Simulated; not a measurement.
# Pair distributions of amorphous 76HfO₂–24Y₂O₃ (mol %)

Amorphous 76HfO₂–24Y₂O₃ (mol %) at 7.51 g/cm³. 87 atoms were held at 5000 K as a melt, then quenched to 300 K at 50 K/ps, with the pair potential of Pedone and co-workers (2006); then Hf took the place of Zr and Y took the place of Er. After that cell and atoms were relaxed with PBE, which took the density from 7.00 to 7.51 g/cm³. g(r) compares the number of pairs at each distance with that of a uniform spread of atoms, here smoothed by 0.05 Å.

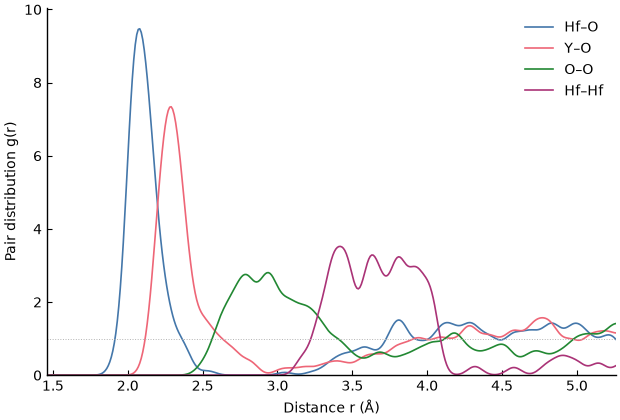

## Exercises

1. Which pair of atoms stands closest, and where is its first peak?
2. How many O neighbours has a Hf atom, and does the number depend on a cutoff?

## Answers

1. Hf–O, at 2.08 Å.
2. The Hf–O bonds average 2.13 Å, with a spread of 0.11 Å, and no Hf–O pair lies between 2.54 and 3.05 Å, so neighbours can be counted without a choice of cutoff: 6.11 for each Hf atom on average.

Unless a measurement is named, the values are calculated.

Cost of the run (cell relaxation, PBE, Y12Hf19O56, 87 atoms, k-mesh 1×1×1, cutoff 420 eV): 3.1 min of wall time on 4 threads of Intel Xeon 6975P-C (Granite Rapids), shared host.
